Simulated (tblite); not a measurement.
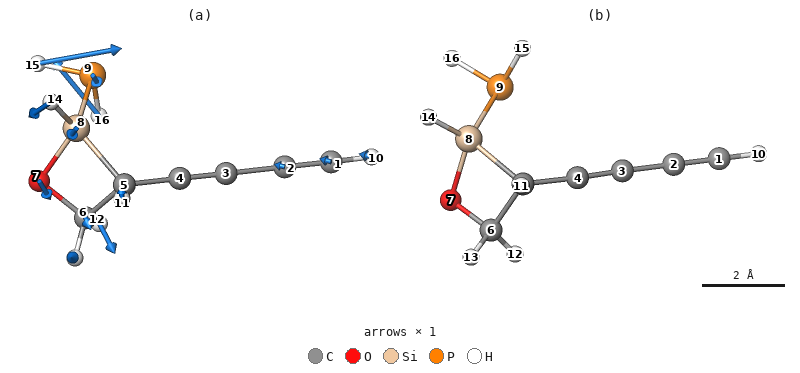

The structure of C₆H₇OPSi before (left) and after (right) a relaxation, at one scale. The blue arrows give the displacements, at their true length.

The picture is a ball-and-stick view, seen at a tilt.

Computed with tblite 0.8.0, GFN2-xTB geometry optimisation, gas phase. 

### Describe what moved and what it gained.

After 217 geometry steps the energy has fallen by 22.1 kcal/mol. The largest move after the best rigid fit is that of H15, 2.23 Å. By element the largest moves are H 2.23 Å, O 0.74 Å, Si 0.60 Å, P 0.58 Å, C 0.43 Å. Some distances before and after: C2–C3 1.535 → 1.357 Å, C5–Si8 1.854 → 1.935 Å, Si8–P9 2.182 → 2.230 Å, P9–H15 1.422 → 1.385 Å. Among the angles between lasting bonds that change: P9–Si8–H14 115.8° → 120.5°, Si8–C5–H11 112.4° → 116.4°, Si8–P9–H15 98.0° → 94.2°. Among other motions, torsion angles change about Si8–P9 by about 135°, C5–C6 by about 20°, C6–O7 by about 20°.

Time and hardware: the GFN2-xTB geometry optimisation behind this (16 atoms in its input) took 2 s of wall time on one thread of Arm Neoverse V1, with a peak memory of 0.18 GiB. The host was shared with other jobs, which can slow a run.
